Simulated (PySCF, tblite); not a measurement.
# SiPH₅: deprotonation, part 2 of 3

tblite 0.8.0 and PySCF 2.14.0. Atoms count from 0. The steps go on from the part before.

### Step 10. Harmonic vibrations (SiPH4−, [SiH3][PH-]): PBE0-D3(BJ)/ma-def2-SVP

What the job is given:

```
{"job": {"xc": "PBE0", "basis": "ma-def2-SVP", "d3": "d3bj", "grid": 2, "kind": "hessian"}, "charge": -1, "multiplicity": 1}
Si    -0.705755     0.114516    -0.077793
P      1.417999    -0.146490    -0.559559
H     -1.544472    -0.812598    -0.932798
H     -1.362782     1.472027    -0.306058
H     -1.192494    -0.193693     1.334528
H      1.820713     0.845502     0.405668
```

The log of the run:

```text
coarse grid: 5728 points
cycle   1  E = -632.7082765889  dE = -2.306e-01  |g| = 2.821e-01  |ddm| = 2.152e+00
cycle   2  E = -632.6994799544  dE =  8.797e-03  |g| = 3.424e-01  |ddm| = 1.376e+00
cycle   3  E = -632.7486626966  dE = -4.918e-02  |g| = 2.379e-02  |ddm| = 7.476e-01
cycle   4  E = -632.7488144729  dE = -1.518e-04  |g| = 1.635e-02  |ddm| = 7.963e-02
cycle   5  E = -632.7489295802  dE = -1.151e-04  |g| = 2.075e-03  |ddm| = 3.357e-02
cycle   6  E = -632.7489312739  dE = -1.694e-06  |g| = 3.654e-04  |ddm| = 3.611e-03
final grid: 45344 points
cycle   7  E = -632.8211762901  dE = -4.400e-06  |g| = 1.541e-03  |ddm| = 2.277e-02
cycle   8  E = -632.8211760470  dE =  2.430e-07  |g| = 1.722e-03  |ddm| = 6.035e-03
cycle   9  E = -632.8211772101  dE = -1.163e-06  |g| = 1.358e-04  |ddm| = 3.496e-03
cycle  10  E = -632.8211772186  dE = -8.562e-09  |g| = 4.063e-05  |ddm| = 3.999e-04
cycle  11  E = -632.8211772193  dE = -6.966e-10  |g| = 1.101e-05  |ddm| = 9.584e-05
cycle  12  E = -632.8211772194  dE = -5.127e-11  |g| = 2.256e-06  |ddm| = 2.873e-05
converged SCF energy = -632.8211772194

mode    cm-1
  1     222.1
  2     477.2
  3     494.5
  4     586.5
  5     763.9
  6     921.2
  7     932.3
  8     987.1
  9    2010.5
 10    2051.5
 11    2113.4
 12    2314.5
ZPE 82.989  H(298)-E 96.559  G(298)-E 15.187 kJ/mol  S 272.92 J/(mol K)
```

It took 30 s on 1 thread of Arm Neoverse N1, shared host; peak memory 0.88 GiB.

Zero-point energy 82.99 kJ/mol (xTB gave 82.02).

### Step 11. Single point (SiPH₄−, [SiH3][PH-]): wB97X-D3(BJ)/ma-def2-TZVP

Geometry: PBE0-D3(BJ)/ma-def2-SVP.

What the job is given:

```
{"job": {"kind": "sp", "xc": "wB97X", "basis": "ma-def2-TZVP", "d3": "d3bj", "grid": 2}, "charge": -1, "multiplicity": 1}
Si    -0.705755     0.114516    -0.077793
P      1.417999    -0.146490    -0.559559
H     -1.544472    -0.812598    -0.932798
H     -1.362782     1.472027    -0.306058
H     -1.192494    -0.193693     1.334528
H      1.820713     0.845502     0.405668
```

The log of the run:

```text
coarse grid: 5728 points
cycle   1  E = -633.3006027316  dE = -3.392e-01  |g| = 2.866e-01  |ddm| = 1.679e+00
cycle   2  E = -633.3283388962  dE = -2.774e-02  |g| = 1.922e-01  |ddm| = 7.517e-01
cycle   3  E = -633.3390155284  dE = -1.068e-02  |g| = 2.782e-02  |ddm| = 2.488e-01
cycle   4  E = -633.3393064908  dE = -2.910e-04  |g| = 7.162e-03  |ddm| = 5.167e-02
cycle   5  E = -633.3393596753  dE = -5.318e-05  |g| = 2.207e-03  |ddm| = 2.747e-02
cycle   6  E = -633.3393637541  dE = -4.079e-06  |g| = 8.475e-04  |ddm| = 6.156e-03
final grid: 45344 points
cycle   7  E = -633.3410349197  dE = -7.449e-06  |g| = 1.468e-03  |ddm| = 8.839e-03
cycle   8  E = -633.3410353220  dE = -4.024e-07  |g| = 7.991e-04  |ddm| = 2.448e-03
cycle   9  E = -633.3410354571  dE = -1.351e-07  |g| = 1.344e-04  |ddm| = 8.668e-04
cycle  10  E = -633.3410354725  dE = -1.544e-08  |g| = 4.799e-05  |ddm| = 3.616e-04
cycle  11  E = -633.3410354761  dE = -3.635e-09  |g| = 1.223e-05  |ddm| = 2.175e-04
converged SCF energy = -633.3410354761
```

Run time: 4.6 s. Hardware: 1 thread of Arm Neoverse N1, shared host.

### Step 12. Optimising the geometry with GFN2-xTB

This step treats SiPH₄−, `[SiH2-]P`.

What the job is given:

```
{"job": {"kind": "relax", "xc": "GFN2-xTB", "basis": "xTB"}, "charge": -1, "multiplicity": 1}
Si    -0.802500     0.102400    -0.068500
P      1.365500    -0.010100    -0.638800
H     -1.271900     1.482700    -0.374000
H     -1.098200    -0.173200     1.354400
H      1.581200    -1.274300     0.052400
H      1.806400     0.751700     0.493700
```

The log of the run:

```text
step      E/eV     max force
  0    -174.78553    1.788
  1    -174.89481    1.531
  2    -175.05589    1.681
  3    -175.10553    0.970
  4    -175.18246    0.471
  5    -175.19951    0.446
  6    -175.21359    0.384
  7    -175.22321    0.199
  8    -175.22539    0.127
  9    -175.22680    0.133
 10    -175.22860    0.147
 11    -175.23097    0.198
 12    -175.23351    0.205
 13    -175.23549    0.144
 14    -175.23654    0.081
 15    -175.23718    0.079
 16    -175.23786    0.100
 17    -175.23890    0.147
 18    -175.24037    0.160
 19    -175.24189    0.126
 20    -175.24288    0.119
 21    -175.24349    0.093
 22    -175.24407    0.097
 23    -175.24476    0.104
 24    -175.24543    0.081
 25    -175.24588    0.062
 26    -175.24613    0.050
 27    -175.24636    0.063
 28    -175.24683    0.097
 29    -175.24759    0.117
 30    -175.24834    0.091
 31    -175.24864    0.042
 32    -175.24872    0.014
 33    -175.24874    0.012
 34    -175.24875    0.013
 35    -175.24878    0.013
 36    -175.24881    0.016
 37    -175.24884    0.015
 38    -175.24885    0.014
 39    -175.24887    0.014
 40    -175.24890    0.019
 41    -175.24896    0.035
 42    -175.24912    0.067
 43    -175.24958    0.125
 44    -175.24555    0.425
 45    -175.25029    0.139
 46    -175.25103    0.142
 47    -175.24384    0.282
 48    -175.25119    0.102
 49    -175.25323    0.183
 50    -175.25411    0.291
 51    -175.25658    0.132
 52    -175.25967    0.175
 53    -175.26145    0.416
 54    -175.26514    0.298
 55    -175.27215    0.285
 56    -175.26313    0.746
 57    -175.28265    0.121
 58    -175.29030    0.179
 59    -175.29171    0.785
 60    -175.30683    0.161
 61    -175.31543    0.150
 62    -175.31925    0.736
 63    -175.33368    0.113
 64    -175.34030    0.106
 65    -175.33291    0.751
 66    -175.34819    0.080
 67    -175.35125    0.085
 68    -175.34937    0.501
 69    -175.35541    0.082
 70    -175.35666    0.092
 71    -175.35813    0.156
 72    -175.35875    0.059
 73    -175.35900    0.025
 74    -175.35905    0.016
 75    -175.35906    0.005
```

Step by step: (not every step is listed) (the energy doesn't fall at every step)

```csv
step,energy from step 0 (eV),largest force (eV/Å)
0,0.0000,1.7882
1,-0.1093,1.5313
2,-0.2704,1.6812
3,-0.3200,0.9696
4,-0.3969,0.4713
5,-0.4140,0.4461
6,-0.4281,0.3838
7,-0.4377,0.1985
8,-0.4399,0.1266
14,-0.4510,0.0810
20,-0.4574,0.1189
26,-0.4606,0.0499
32,-0.4632,0.0144
38,-0.4633,0.0139
44,-0.4600,0.4249
50,-0.4686,0.2911
56,-0.4776,0.7461
62,-0.5337,0.7364
68,-0.5638,0.5008
70,-0.5711,0.0924
71,-0.5726,0.1564
72,-0.5732,0.0594
73,-0.5735,0.0248
74,-0.5735,0.0164
75,-0.5735,0.0054
```

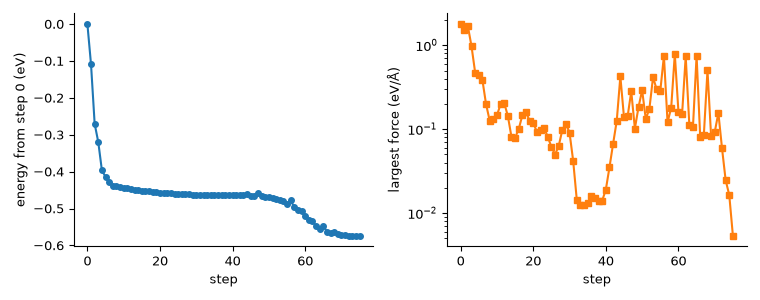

Energy and largest force along the relaxation.

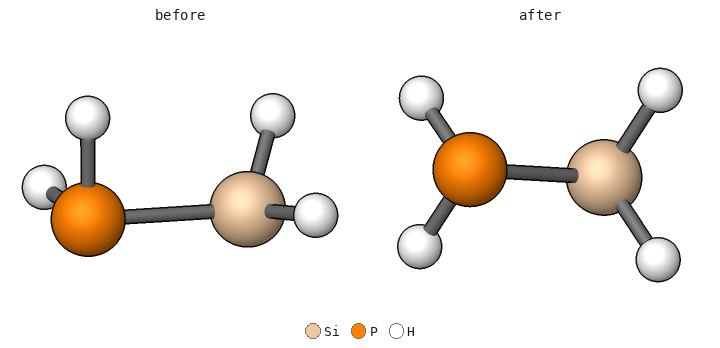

Before and after, at one scale.

Close pairs (by a distance rule), those that changed most:

```csv
bond,before (Å),after (Å),change (Å)
P1–H4,1.457,1.375,-0.082
P1–H5,1.434,1.375,-0.059
Si0–H3,1.479,1.503,+0.024
Si0–P1,2.245,2.225,-0.019
Si0–H2,1.490,1.504,+0.014
```

The next job starts from the end point, and lists it.

### Step 13. Infrared spectrum with GFN2-xTB

What the job is given:

```
{"job": {"kind": "ir", "xc": "GFN2-xTB", "basis": "xTB"}, "charge": -1, "multiplicity": 1}
Si    -0.757194    -0.153295     0.367985
P      1.335538     0.440423    -0.101538
H     -1.397270     0.545476    -0.799496
H     -1.016687     0.927437     1.380157
H      1.540669    -0.606336    -0.969646
H      1.875423    -0.274603     0.941636
```

The log of the run:

```text
mode    cm-1     km/mol
  1     142.3      0.72
  2     476.8      7.59
  3     559.8      2.00
  4     632.8    128.72
  5     761.6     98.94
  6     763.0     20.25
  7     914.5    241.64
  8    1189.2     29.25
  9    1842.9    803.92
 10    1847.7    364.61
 11    2271.2    285.19
 12    2407.7    292.18
ZPE 82.599  H(298)-E 96.390  G(298)-E 14.257 kJ/mol  S 275.48 J/(mol K)
```

The strongest bands and the atoms that carry them (share of the mass-weighted mode):

```csv
cm⁻¹,km/mol,atoms
633,128.7,"H2 27 %, H3 27 %, H5 17 %, H4 16 %"
762,98.9,"H5 31 %, H4 30 %, H2 14 %, H3 14 %"
914,241.6,"H2 48 %, H3 48 %"
1189,29.2,"H4 48 %, H5 48 %"
1843,803.9,"H2 79 %, H3 18 %"
1848,364.6,"H3 79 %, H2 18 %"
2271,285.2,"H4 49 %, H5 48 %"
2408,292.2,"H5 49 %, H4 48 %"
```

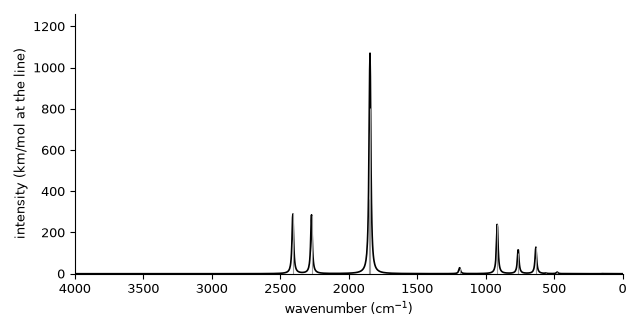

The infrared spectrum from these modes, unscaled. Lines are broadened to a width of 14 cm⁻¹ (Lorentzian).

### Step 14. Optimising the geometry at PBE0-D3(BJ)/ma-def2-SVP

This step treats SiPH4−, `[SiH2-]P`.

Settings changed since step 13:

```diff
@@ -1,2 +1,2 @@
-{"job": {"kind": "ir", "xc": "GFN2-xTB", "basis": "xTB"}, "charge": -1, "multiplicity": 1}
+{"job": {"xc": "PBE0", "basis": "ma-def2-SVP", "d3": "d3bj", "grid": 1, "kind": "geom"}, "charge": -1, "multiplicity": 1}
 Si    -0.757194    -0.153295     0.367985
```

The log of the run:

```text
step   0  E = -632.79463676  max force = 0.037980
step   1  E = -632.80329104  max force = 0.009664
step   2  E = -632.80391326  max force = 0.002279
step   3  E = -632.80397497  max force = 0.000422
step   4  E = -632.80397971  max force = 0.000335
optimisation converged
```

Run time: 6.8 s. Hardware: 1 thread of Arm Neoverse N1, shared host.

The steps of the relaxation:

```csv
step,energy from step 0 (eV),largest force component (eV/Å)
0,0.0000,1.9530
1,-0.2355,0.4969
2,-0.2524,0.1172
3,-0.2541,0.0217
4,-0.2542,0.0172
```

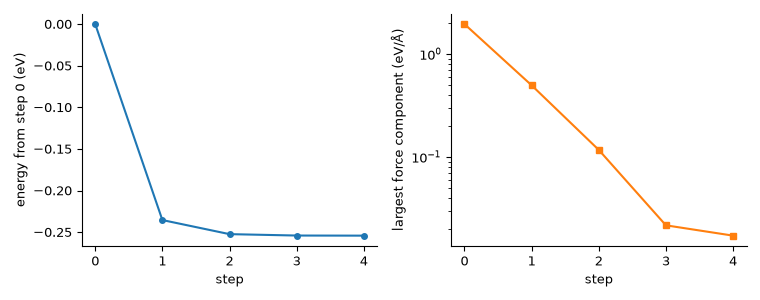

Energy and force, step by step.

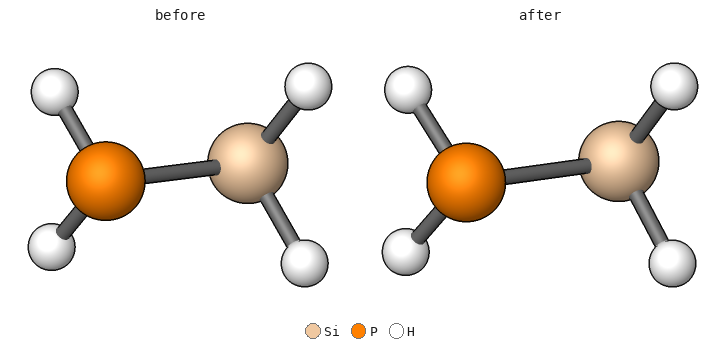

Before and after, at one scale.

Distances of close pairs at the start and the end, largest changes first:

```csv
bond,before (Å),after (Å),change (Å)
Si0–P1,2.225,2.380,+0.154
P1–H5,1.375,1.436,+0.061
P1–H4,1.375,1.436,+0.060
Si0–H3,1.503,1.550,+0.047
Si0–H2,1.504,1.550,+0.046
```

The final coordinates are the input of the step that follows.

```csv
at the end point,value
point group (found at 0.08 Å tolerance),Cs
"rotational constants (GHz, main isotopes)","58.882, 5.355, 5.309"
```

### Step 15. Harmonic vibrations (SiPH4−, [SiH2-]P): PBE0-D3(BJ)/ma-def2-SVP

What the job is given:

```
{"job": {"xc": "PBE0", "basis": "ma-def2-SVP", "d3": "d3bj", "grid": 2, "kind": "hessian"}, "charge": -1, "multiplicity": 1}
Si    -0.889650    -0.201139     0.413440
P      1.347140     0.416276    -0.115036
H     -1.449454     0.600864    -0.788733
H     -1.040388     0.991795     1.391267
H      1.624771    -0.648330    -1.037487
H      1.991735    -0.284254     0.959718
```

The log of the run:

```text
coarse grid: 5728 points
cycle   1  E = -632.7050056770  dE = -2.918e-01  |g| = 2.059e-01  |ddm| = 2.068e+00
cycle   2  E = -632.7152747047  dE = -1.027e-02  |g| = 1.962e-01  |ddm| = 1.089e+00
cycle   3  E = -632.7316561480  dE = -1.638e-02  |g| = 1.472e-02  |ddm| = 4.362e-01
cycle   4  E = -632.7317374706  dE = -8.132e-05  |g| = 5.396e-03  |ddm| = 3.614e-02
cycle   5  E = -632.7317506621  dE = -1.319e-05  |g| = 9.583e-04  |ddm| = 1.394e-02
cycle   6  E = -632.7317511404  dE = -4.783e-07  |g| = 3.578e-04  |ddm| = 4.281e-03
final grid: 45344 points
cycle   7  E = -632.8039567819  dE = -3.618e-06  |g| = 2.066e-03  |ddm| = 1.742e-02
cycle   8  E = -632.8039564465  dE =  3.354e-07  |g| = 2.232e-03  |ddm| = 6.979e-03
cycle   9  E = -632.8039583936  dE = -1.947e-06  |g| = 9.850e-05  |ddm| = 3.828e-03
cycle  10  E = -632.8039583983  dE = -4.710e-09  |g| = 1.814e-05  |ddm| = 2.537e-04
cycle  11  E = -632.8039583984  dE = -1.353e-10  |g| = 7.857e-06  |ddm| = 5.478e-05
cycle  12  E = -632.8039583985  dE = -2.683e-11  |g| = 9.472e-07  |ddm| = 1.762e-05
converged SCF energy = -632.8039583985

mode    cm-1
  1      49.8
  2     364.6
  3     514.8
  4     533.6
  5     756.9
  6     800.6
  7     930.6
  8    1079.4
  9    1926.8
 10    1928.4
 11    2342.7
 12    2357.0
ZPE 81.256  H(298)-E 96.007  G(298)-E 11.527 kJ/mol  S 283.35 J/(mol K)
```

Run time: 29 s. Hardware: 1 thread of Arm Neoverse N1, shared host; peak memory 0.9 GiB.

Zero-point energy 81.26 kJ/mol (xTB gave 82.60).

### Step 16. Single point (SiPH₄−, [SiH2-]P): wB97X-D3(BJ)/ma-def2-TZVP

Geometry: PBE0-D3(BJ)/ma-def2-SVP.

What the job is given:

```
{"job": {"kind": "sp", "xc": "wB97X", "basis": "ma-def2-TZVP", "d3": "d3bj", "grid": 2}, "charge": -1, "multiplicity": 1}
Si    -0.889650    -0.201139     0.413440
P      1.347140     0.416276    -0.115036
H     -1.449454     0.600864    -0.788733
H     -1.040388     0.991795     1.391267
H      1.624771    -0.648330    -1.037487
H      1.991735    -0.284254     0.959718
```

The log of the run:

```text
coarse grid: 5728 points
cycle   1  E = -633.2940337427  dE = -4.113e-01  |g| = 2.055e-01  |ddm| = 1.627e+00
cycle   2  E = -633.3154502801  dE = -2.142e-02  |g| = 9.022e-02  |ddm| = 5.443e-01
cycle   3  E = -633.3184390844  dE = -2.989e-03  |g| = 2.577e-02  |ddm| = 1.655e-01
cycle   4  E = -633.3188129224  dE = -3.738e-04  |g| = 8.285e-03  |ddm| = 6.825e-02
cycle   5  E = -633.3188984228  dE = -8.550e-05  |g| = 2.295e-03  |ddm| = 4.674e-02
cycle   6  E = -633.3189084909  dE = -1.007e-05  |g| = 9.390e-04  |ddm| = 1.842e-02
cycle   7  E = -633.3189100535  dE = -1.563e-06  |g| = 3.097e-04  |ddm| = 8.536e-03
final grid: 45344 points
cycle   8  E = -633.3204528263  dE = -7.266e-06  |g| = 1.355e-03  |ddm| = 9.820e-03
cycle   9  E = -633.3204531004  dE = -2.740e-07  |g| = 6.691e-04  |ddm| = 2.026e-03
cycle  10  E = -633.3204531827  dE = -8.239e-08  |g| = 1.014e-04  |ddm| = 8.181e-04
cycle  11  E = -633.3204531881  dE = -5.354e-09  |g| = 2.793e-05  |ddm| = 4.151e-04
converged SCF energy = -633.3204531881
```

Run time: 2.5 s. Hardware: 1 thread of Arm Neoverse N1, shared host.

### Step 17. Deprotonation: wB97X-D3(BJ)/ma-def2-TZVP

This step combines the energies above: geometries from PBE0-D3(BJ)/ma-def2-SVP, zero-point and thermal terms from PBE0-D3(BJ)/ma-def2-SVP.

What the job is given:

```
{"job": {"kind": "ac", "geom": {"xc": "PBE0", "basis": "ma-def2-SVP", "d3": "d3bj", "grid": 1}, "hess": 1, "level": {"xc": "wB97X", "basis": "ma-def2-TZVP", "d3": "d3bj"}}, "charge": 0, "multiplicity": 1}
Si    -0.818740     0.108483    -0.063243
P      1.376204    -0.018778    -0.615746
H     -1.563666    -0.865908    -0.914846
H     -1.289396     1.490317    -0.377208
H     -1.095678    -0.187861     1.374975
H      1.584426    -1.270416     0.041024
H      1.817419     0.753376     0.502446
```

Output (the driver's rows laid out field by field):

```text
deprotonation site by site, wB97X-D3(BJ)/ma-def2-TZVP // PBE0-D3(BJ)/ma-def2-SVP

row 1
  formula                 H4PSi
  charge                  -1
  multiplicity            1
  smiles                  [SiH3][PH-]
  kept                    yes
  pieces                  1
  point_group             Cs
  atom                    1
  element                 P
  electronic              1509.25
  enthalpy                1487.13
  free_energy             1456.71
  share_gas               1.0

row 2
  formula                 H4PSi
  charge                  -1
  multiplicity            1
  smiles                  [SiH2-]P
  kept                    yes
  pieces                  1
  point_group             Cs
  atom                    0
  element                 Si
  electronic              1563.29
  enthalpy                1540.62
  free_energy             1507.09
  share_gas               1.492e-09
```

Wall time 2.2 min (1 thread of Arm Neoverse N1, shared host).

Energy needed to remove a proton (kJ/mol, gas phase, 298 K for the thermal columns):

```csv
site,product,electronic,enthalpy,free energy
P1,[SiH3][PH-],1509.2,1487.1,1456.7
Si0,[SiH2-]P,1563.3,1540.6,1507.1
```

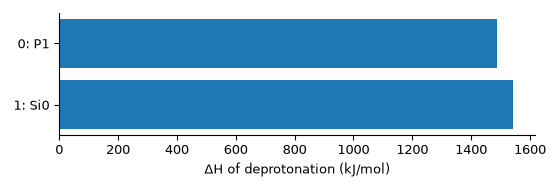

Energy needed to remove a proton, as enthalpies.

### Step 18. Single point (SiPH₅): wavefunction

Geometry: PBE0-D3(BJ)/ma-def2-SVP.

What the job is given:

```
{"job": {"kind": "sp", "xc": "CCSD(T)", "basis": "ma-def2-TZVP", "grid": 2}, "charge": 0, "multiplicity": 1}
Si    -0.818740     0.108483    -0.063243
P      1.376204    -0.018778    -0.615746
H     -1.563666    -0.865908    -0.914846
H     -1.289396     1.490317    -0.377208
H     -1.095678    -0.187861     1.374975
H      1.584426    -1.270416     0.041024
H      1.817419     0.753376     0.502446
```

Level: wavefunction single point, frozen core, gas phase.

The log of the run:

```text
final grid: 50712 points
cycle   1  E = -632.5650786595  dE = -3.343e-01  |g| = 2.396e-01  |ddm| = 1.694e+00
cycle   2  E = -632.5935416698  dE = -2.846e-02  |g| = 7.734e-02  |ddm| = 2.408e-01
cycle   3  E = -632.5966813002  dE = -3.140e-03  |g| = 2.748e-02  |ddm| = 1.016e-01
cycle   4  E = -632.5971822393  dE = -5.009e-04  |g| = 5.437e-03  |ddm| = 3.971e-02
cycle   5  E = -632.5972079790  dE = -2.574e-05  |g| = 1.605e-03  |ddm| = 1.084e-02
cycle   6  E = -632.5972104963  dE = -2.517e-06  |g| = 3.978e-04  |ddm| = 4.159e-03
cycle   7  E = -632.5972106419  dE = -1.457e-07  |g| = 8.187e-05  |ddm| = 1.053e-03
cycle   8  E = -632.5972106492  dE = -7.284e-09  |g| = 2.256e-05  |ddm| = 2.057e-04
converged SCF energy = -632.5972106492
E(HF, exact integrals) = -632.5972314099
E(MP2) = -632.8718281607
E(CCSD) = -632.9210936030
E(CCSD(T)) = -632.9327167867
T1 diagnostic = 0.0136
```

Wall time 39 s (1 thread of Arm Neoverse N1, shared host); peak memory 0.87 GiB.

### Step 19. Single point (SiPH4−, [SiH3][PH-]): wavefunction

Geometry: PBE0-D3(BJ)/ma-def2-SVP.

What the job is given:

```
{"job": {"kind": "sp", "xc": "CCSD(T)", "basis": "ma-def2-TZVP", "grid": 2}, "charge": -1, "multiplicity": 1}
Si    -0.705755     0.114516    -0.077793
P      1.417999    -0.146490    -0.559559
H     -1.544472    -0.812598    -0.932798
H     -1.362782     1.472027    -0.306058
H     -1.192494    -0.193693     1.334528
H      1.820713     0.845502     0.405668
```

With the program's defaults for keys left out, this is: wavefunction single point, frozen core, gas phase.

The log of the run:

```text
final grid: 45344 points
cycle   1  E = -631.9799459853  dE = -3.542e-01  |g| = 2.733e-01  |ddm| = 1.663e+00
cycle   2  E = -632.0140399988  dE = -3.409e-02  |g| = 1.157e-01  |ddm| = 6.045e-01
cycle   3  E = -632.0189903058  dE = -4.950e-03  |g| = 3.251e-02  |ddm| = 1.804e-01
cycle   4  E = -632.0196902676  dE = -7.000e-04  |g| = 7.706e-03  |ddm| = 6.470e-02
cycle   5  E = -632.0197496608  dE = -5.939e-05  |g| = 2.125e-03  |ddm| = 1.901e-02
cycle   6  E = -632.0197552960  dE = -5.635e-06  |g| = 5.872e-04  |ddm| = 6.344e-03
cycle   7  E = -632.0197556215  dE = -3.255e-07  |g| = 1.710e-04  |ddm| = 1.558e-03
cycle   8  E = -632.0197556524  dE = -3.092e-08  |g| = 3.549e-05  |ddm| = 6.120e-04
cycle   9  E = -632.0197556541  dE = -1.678e-09  |g| = 8.644e-06  |ddm| = 1.269e-04
converged SCF energy = -632.0197556541
E(HF, exact integrals) = -632.0197729613
E(MP2) = -632.3058272364
E(CCSD) = -632.3485624412
E(CCSD(T)) = -632.3625820693
T1 diagnostic = 0.0140
```

It took 31 s on 1 thread of Arm Neoverse N1, shared host; peak memory 0.82 GiB.

### Step 20. Single point (SiPH₄−, [SiH2-]P): wavefunction

Geometry: PBE0-D3(BJ)/ma-def2-SVP.

What the job is given:

```
{"job": {"kind": "sp", "xc": "CCSD(T)", "basis": "ma-def2-TZVP", "grid": 2}, "charge": -1, "multiplicity": 1}
Si    -0.889650    -0.201139     0.413440
P      1.347140     0.416276    -0.115036
H     -1.449454     0.600864    -0.788733
H     -1.040388     0.991795     1.391267
H      1.624771    -0.648330    -1.037487
H      1.991735    -0.284254     0.959718
```

Level: wavefunction single point, frozen core, gas phase.

The log of the run:

```text
final grid: 45344 points
cycle   1  E = -631.9650728307  dE = -4.259e-01  |g| = 2.144e-01  |ddm| = 1.645e+00
cycle   2  E = -631.9918235988  dE = -2.675e-02  |g| = 7.520e-02  |ddm| = 4.619e-01
cycle   3  E = -631.9951338470  dE = -3.310e-03  |g| = 2.826e-02  |ddm| = 1.676e-01
cycle   4  E = -631.9957907684  dE = -6.569e-04  |g| = 7.618e-03  |ddm| = 8.055e-02
cycle   5  E = -631.9958717635  dE = -8.100e-05  |g| = 2.339e-03  |ddm| = 3.633e-02
cycle   6  E = -631.9958812831  dE = -9.520e-06  |g| = 6.658e-04  |ddm| = 1.628e-02
cycle   7  E = -631.9958821696  dE = -8.865e-07  |g| = 2.209e-04  |ddm| = 6.101e-03
cycle   8  E = -631.9958822590  dE = -8.939e-08  |g| = 6.064e-05  |ddm| = 2.224e-03
cycle   9  E = -631.9958822644  dE = -5.419e-09  |g| = 1.423e-05  |ddm| = 5.683e-04
converged SCF energy = -631.9958822644
E(HF, exact integrals) = -631.9958966056
E(MP2) = -632.2819059473
E(CCSD) = -632.3284283831
E(CCSD(T)) = -632.3424992406
T1 diagnostic = 0.0155
```

It took 32 s on 1 thread of Arm Neoverse N1, shared host; peak memory 0.76 GiB.

[end of part 2 of 3]
